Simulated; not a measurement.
**Geometry relaxation of InH₂ClO₂F (part 1 of 2)**

- system: InH₂ClO₂F, multiplicity 2
- method: UKS B3LYP/def2-SVP

The run did not end well. The input holds or restrains some coordinates. It belongs to a series of runs on one base structure; here: pulled along the bonds that form and break, towards end A.

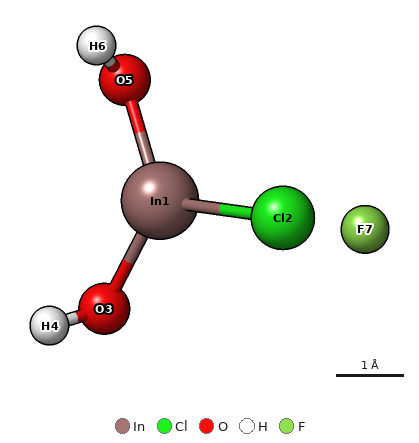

The input geometry (ball-and-stick view, seen at a tilt; atoms are numbered from 1 in the order of the input). Sticks mark near contacts.

## What the run reported

```csv
quantity,value
outcome,not converged
hardware,"4 threads of Arm Neoverse V2, 24 GiB of memory available, shared host"
wall time,87 s (CPU time 5.4 min)
peak memory,0.33 GiB
```

## Diagnosis

The run did not converge: “geometry relaxation did not converge after 25 steps: max|allowed force component| = 7.72e-1 eV/Å without the restraints, 7.99e-1 eV/Å with the forces of `relax.restrain` added, the figure compared with `relax.f_tol` (threshold 1.5e-1). Raise `relax.max_steps` over both its present limit and 25, loosen `relax.f_tol`, or start from a geometry closer to equilibrium …” Its last values are not results.

## The input
```yaml
crystal:
  periodic: [false, false, false]
  atoms:
    - { symbol: In, position_ang: [0.0, 0.0, 0.0] }
    - { symbol: Cl, position_ang: [0.0, 0.0, 2.69] }
    - { symbol: O, position_ang: [1.7233, 0.0, -0.995] }
    - { symbol: H, position_ang: [2.0232, -0.9519, -1.1499] }
    - { symbol: O, position_ang: [-1.7233, 0.0, -0.995] }
    - { symbol: H, position_ang: [-2.233, -0.8467, -0.7865] }
    - { symbol: F, position_ang: [0.0, 0.0, 4.49] }
magnetization:
  spin_polarized: true
  initial_magnetization: 1
basis:
  gaussian: { orbitals: def2-SVP }
hamiltonian:
  xc: b3lyp
relax:
  f_tol: 0.15
  max_steps: 25
  restrain:
    - { distance: [1, 6], at: 2.7, k: 30.0 }
    - { distance: [0, 1], at: 2.44, k: 30.0 }
```

Run as:
```bash
dft run input.yaml --threads 4 --pin off --max-ram 5120MiB --backend cpu --events-out ev --progress --plain --runs-dir out
```

## The program's output
```
The last accepted step is kept in [file] (removed where the run ends without a failure and the disk answers)
Engine: dft, aarch64-unknown-linux-gnu
Functional definition: B3LYP
  parameter a0 = 0.2
  parameter ax = 0.72
  parameter ac = 0.81
  exchange = (1 - a0 - ax)*slater_x + ax*b88_x + a0*exact_x
  correlation = (1 - ac)*vwn_rpa_c + ac*lyp_c
1065 factors; integrals over basis functions are off by at most 3.0e-4 eV
mean field evaluation 1: about -24517.3418 eV, gradient 5.8e1 eV
mean field evaluation 2: about -24408.0096 eV, gradient 1.5e2 eV
mean field evaluation 4: about -24528.6051 eV, gradient 2.2e1 eV
mean field evaluation 8: about -24530.4176 eV, gradient 4.6e-1 eV
mean field evaluation 16: about -24530.4540 eV, gradient 7.8e-4 eV
mean field -24530.45404251 eV, -901.4775587233 hartree, gradient 5.5e-5 eV, S^2 0.767187; 0 other end points of the search recorded, 0 dependent functions left out
the calculation of the forces begins
reference -24530.45430028 eV, -901.4775681963 hartree; 33, 32 occupied and 63, 64 virtual orbitals, 1065 factors
relax step   1: F+E_penalty+E_count = -24530.45404251 eV  Δ(F+E_penalty+E_count) = +0.000e0 eV  max|allowed force component| = 1.958e0 eV/Å  E_restraint = 13.08750000 eV  max|allowed force component, restraints' pulls added| = 3.646e1 eV/Å  Δτ_max = 0.0000 Å  (38 SCF iters, accepted)
  distance Cl 1 - F 6 = 1.8000 Å
  distance In 0 - Cl 1 = 2.6900 Å
these checks for a lower state are left out or cut short: starts, cluster_reference, orbital_swaps, neighbouring_geometries, increment
1065 factors; integrals over basis functions are off by at most 2.7e-4 eV
mean field -24531.02779107 eV, -901.4986435940 hartree, gradient 1.8e-5 eV, S^2 0.758583; 0 other end points of the search recorded, 0 dependent functions left out
[... from here on the field's lines of each further geometry are left out, up to the last ...]
relax step   2: F+E_penalty+E_count = -24531.02779107 eV  Δ(F+E_penalty+E_count) = -5.737e-1 eV  max|allowed force component| = 1.094e0 eV/Å  E_restraint = 4.52902085 eV  max|allowed force component, restraints' pulls added| = 1.814e1 eV/Å  Δτ_max = 0.1973 Å  (55 SCF iters, accepted)
relax step   3: F+E_penalty+E_count = -24531.09512575 eV  Δ(F+E_penalty+E_count) = -6.733e-2 eV  max|allowed force component| = 3.430e-1 eV/Å  E_restraint = 0.69774766 eV  max|allowed force component, restraints' pulls added| = 5.811e0 eV/Å  Δτ_max = 0.1987 Å  (65 SCF iters, accepted)
relax step   4: F+E_penalty+E_count = -24531.06302082 eV  Δ(F+E_penalty+E_count) = +3.210e-2 eV  max|allowed force component| = 1.276e0 eV/Å  E_restraint = 0.00608369 eV  max|allowed force component, restraints' pulls added| = 1.276e0 eV/Å  Δτ_max = 0.1916 Å  (77 SCF iters, accepted)
relax step   5: F+E_penalty+E_count = -24531.09313451 eV  Δ(F+E_penalty+E_count) = -3.011e-2 eV  max|allowed force component| = 1.360e0 eV/Å  E_restraint = 0.00459087 eV  max|allowed force component, restraints' pulls added| = 1.360e0 eV/Å  Δτ_max = 0.1946 Å  (71 SCF iters, accepted)
relax step   6: F+E_penalty+E_count = -24531.18205841 eV  Δ(F+E_penalty+E_count) = -8.892e-2 eV  max|allowed force component| = 5.953e-1 eV/Å  E_restraint = 0.00484881 eV  max|allowed force component, restraints' pulls added| = 1.521e-1 eV/Å  Δτ_max = 0.2000 Å  (71 SCF iters, accepted)
relax step   7: F+E_penalty+E_count = -24531.21004604 eV  Δ(F+E_penalty+E_count) = -2.799e-2 eV  max|allowed force component| = 2.865e-1 eV/Å  E_restraint = 0.00594789 eV  max|allowed force component, restraints' pulls added| = 2.708e-1 eV/Å  Δτ_max = 0.1959 Å  (77 SCF iters, accepted)
relax step   8: F+E_penalty+E_count = -24531.25316641 eV  Δ(F+E_penalty+E_count) = -4.312e-2 eV  max|allowed force component| = 5.257e-1 eV/Å  E_restraint = 0.00422335 eV  max|allowed force component, restraints' pulls added| = 1.218e-1 eV/Å  Δτ_max = 0.1509 Å  (91 SCF iters, accepted)
relax step   9: F+E_penalty+E_count = -24531.21097387 eV  Δ(F+E_penalty+E_count) = +4.219e-2 eV  max|allowed force component| = 1.832e0 eV/Å  E_restraint = 0.00234914 eV  max|allowed force component, restraints' pulls added| = 1.832e0 eV/Å  Δτ_max = 0.1953 Å  (67 SCF iters, rejected (line search))
relax step  10: F+E_penalty+E_count = -24531.27490958 eV  Δ(F+E_penalty+E_count) = -2.174e-2 eV  max|allowed force component| = 5.315e-1 eV/Å  E_restraint = 0.00309249 eV  max|allowed force component, restraints' pulls added| = 1.741e-1 eV/Å  Δτ_max = 0.0966 Å  (71 SCF iters, accepted)
relax step  11: F+E_penalty+E_count = -24531.29392036 eV  Δ(F+E_penalty+E_count) = -1.901e-2 eV  max|allowed force component| = 4.857e-1 eV/Å  E_restraint = 0.00252560 eV  max|allowed force component, restraints' pulls added| = 4.857e-1 eV/Å  Δτ_max = 0.0976 Å  (71 SCF iters, accepted)
relax step  12: F+E_penalty+E_count = -24531.32051217 eV  Δ(F+E_penalty+E_count) = -2.659e-2 eV  max|allowed force component| = 4.425e-1 eV/Å  E_restraint = 0.00235475 eV  max|allowed force component, restraints' pulls added| = 2.455e-1 eV/Å  Δτ_max = 0.1500 Å  (70 SCF iters, accepted)
relax step  13: F+E_penalty+E_count = -24531.33925449 eV  Δ(F+E_penalty+E_count) = -1.874e-2 eV  max|allowed force component| = 4.773e-1 eV/Å  E_restraint = 0.00424185 eV  max|allowed force component, restraints' pulls added| = 7.516e-1 eV/Å  Δτ_max = 0.1950 Å  (108 SCF iters, accepted)
relax step  14: F+E_penalty+E_count = -24531.37831915 eV  Δ(F+E_penalty+E_count) = -3.906e-2 eV  max|allowed force component| = 3.778e-1 eV/Å  E_restraint = 0.00703662 eV  max|allowed force component, restraints' pulls added| = 1.326e-1 eV/Å  Δτ_max = 0.1936 Å  (70 SCF iters, accepted)
relax step  15: F+E_penalty+E_count = -24531.38254045 eV  Δ(F+E_penalty+E_count) = -4.221e-3 eV  max|allowed force component| = 3.997e-1 eV/Å  E_restraint = 0.02032060 eV  max|allowed force component, restraints' pulls added| = 1.171e0 eV/Å  Δτ_max = 0.1986 Å  (66 SCF iters, rejected (line search))
relax step  16: F+E_penalty+E_count = -24531.39287644 eV  Δ(F+E_penalty+E_count) = -1.456e-2 eV  max|allowed force component| = 3.448e-1 eV/Å  E_restraint = 0.00581794 eV  max|allowed force component, restraints' pulls added| = 2.048e-1 eV/Å  Δτ_max = 0.0960 Å  (106 SCF iters, accepted)
relax step  17: F+E_penalty+E_count = -24531.40608358 eV  Δ(F+E_penalty+E_count) = -1.321e-2 eV  max|allowed force component| = 3.502e-1 eV/Å  E_restraint = 0.00440649 eV  max|allowed force component, restraints' pulls added| = 1.901e-1 eV/Å  Δτ_max = 0.1000 Å  (70 SCF iters, accepted)
relax step  18: F+E_penalty+E_count = -24531.41515672 eV  Δ(F+E_penalty+E_count) = -9.073e-3 eV  max|allowed force component| = 3.790e-1 eV/Å  E_restraint = 0.00350423 eV  max|allowed force component, restraints' pulls added| = 6.553e-1 eV/Å  Δτ_max = 0.1474 Å  (65 SCF iters, accepted)
relax step  19: F+E_penalty+E_count = -24531.42870708 eV  Δ(F+E_penalty+E_count) = -1.355e-2 eV  max|allowed force component| = 3.819e-1 eV/Å  E_restraint = 0.00134043 eV  max|allowed force component, restraints' pulls added| = 4.533e-1 eV/Å  Δτ_max = 0.0613 Å  (63 SCF iters, accepted)
relax step  20: F+E_penalty+E_count = -24531.46100224 eV  Δ(F+E_penalty+E_count) = -3.230e-2 eV  max|allowed force component| = 4.374e-1 eV/Å  E_restraint = 0.00076333 eV  max|allowed force component, restraints' pulls added| = 3.980e-1 eV/Å  Δτ_max = 0.1992 Å  (69 SCF iters, accepted)
relax step  21: F+E_penalty+E_count = -24531.49925141 eV  Δ(F+E_penalty+E_count) = -3.825e-2 eV  max|allowed force component| = 4.723e-1 eV/Å  E_restraint = 0.00132739 eV  max|allowed force component, restraints' pulls added| = 3.244e-1 eV/Å  Δτ_max = 0.1937 Å  (108 SCF iters, accepted)
relax step  22: F+E_penalty+E_count = -24531.53490954 eV  Δ(F+E_penalty+E_count) = -3.566e-2 eV  max|allowed force component| = 5.429e-1 eV/Å  E_restraint = 0.00203385 eV  max|allowed force component, restraints' pulls added| = 7.975e-1 eV/Å  Δτ_max = 0.1945 Å  (67 SCF iters, accepted)
relax step  23: F+E_penalty+E_count = -24531.60605132 eV  Δ(F+E_penalty+E_count) = -7.114e-2 eV  max|allowed force component| = 5.275e-1 eV/Å  E_restraint = 0.00173501 eV  max|allowed force component, restraints' pulls added| = 4.166e-1 eV/Å  Δτ_max = 0.1984 Å  (70 SCF iters, accepted)
the calculation of the forces begins
reference -24531.69277097 eV, -901.5230811545 hartree; 33, 32 occupied and 63, 64 virtual orbitals, 1066 factors
relax step  24: F+E_penalty+E_count = -24531.69250927 eV  Δ(F+E_penalty+E_count) = -8.646e-2 eV  max|allowed force component| = 6.087e-1 eV/Å  E_restraint = 0.00039554 eV  max|allowed force component, restraints' pulls added| = 5.627e-1 eV/Å  Δτ_max = 0.1950 Å  (66 SCF iters, accepted)
  distance Cl 1 - F 6 = 2.6958 Å
  distance In 0 - Cl 1 = 2.4371 Å
these checks for a lower state are left out or cut short: starts, cluster_reference, orbital_swaps, neighbouring_geometries, increment
1066 factors; integrals over basis functions are off by at most 3.1e-4 eV
mean field evaluation 320: about -24531.8145 eV, gradient 3.2e-5 eV
mean field -24531.81449457 eV, -901.5275544143 hartree, gradient 8.3e-6 eV, S^2 0.754014; 0 other end points of the search recorded, 0 dependent functions left out
the calculation of the forces begins
reference -24531.81475910 eV, -901.5275641357 hartree; 33, 32 occupied and 63, 64 virtual orbitals, 1066 factors
relax step  25: F+E_penalty+E_count = -24531.81449457 eV  Δ(F+E_penalty+E_count) = -1.220e-1 eV  max|allowed force component| = 7.722e-1 eV/Å  E_restraint = 0.00005612 eV  max|allowed force component, restraints' pulls added| = 7.994e-1 eV/Å  Δτ_max = 0.1946 Å  (69 SCF iters, accepted)
  distance Cl 1 - F 6 = 2.7018 Å
  distance In 0 - Cl 1 = 2.4407 Å
```

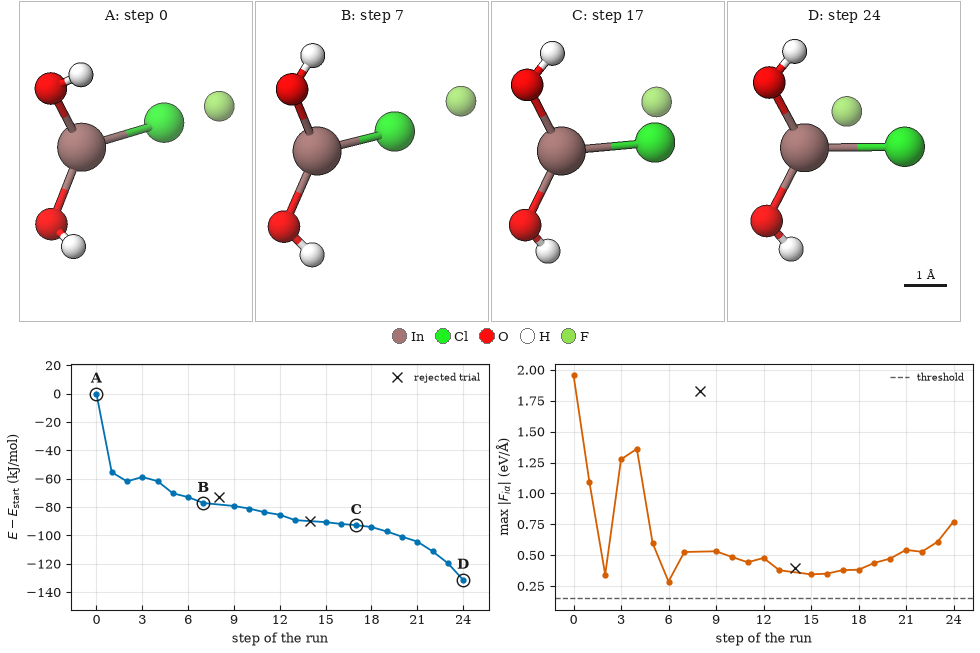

Frames of the restrained relaxation (ball-and-stick view, seen at a tilt) above the curves, on which the letters mark them (the first geometry is step 0 here and step 1 in the log).

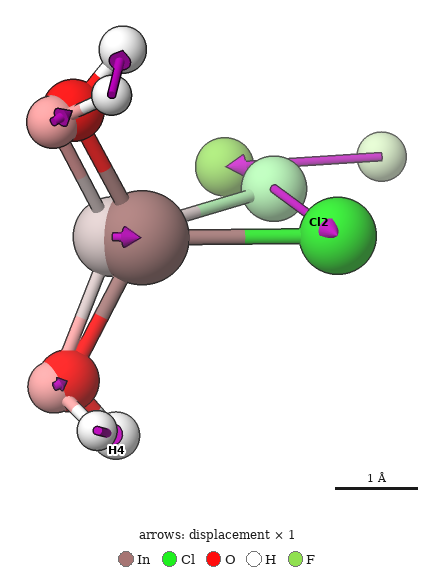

Start (faint) and end (solid) with the displacements as pink arrows, at true length (ball-and-stick view, seen at a tilt). The two geometries are laid on each other by the best rigid fit. The relaxation stopped without meeting its thresholds, so the last structure isn't shown to be converged. The atom that moves furthest after the best rigid fit is F7 (2.00 Å). By element the largest moves are F 2.00 Å, Cl 1.77 Å, H 1.12 Å, In 0.38 Å, O 0.35 Å. Among the contacts that change: In1–Cl2 2.690 → 2.441 Å, O3–H4 1.010 → 0.968 Å, In1–O5 1.990 → 1.984 Å. Among the angles that change: Cl2–In1–O3 120.0° → 117.0°, In1–O5–H6 109.5° → 112.1°. The energy falls by 131.3 kJ/mol in 24 geometry steps. The largest force component goes from 2 to 0.77 eV/Å. The line search rejected the trial steps at points 8, 14 (counted from 0) and went back. (Atoms are counted from 1 in the order of the input.)
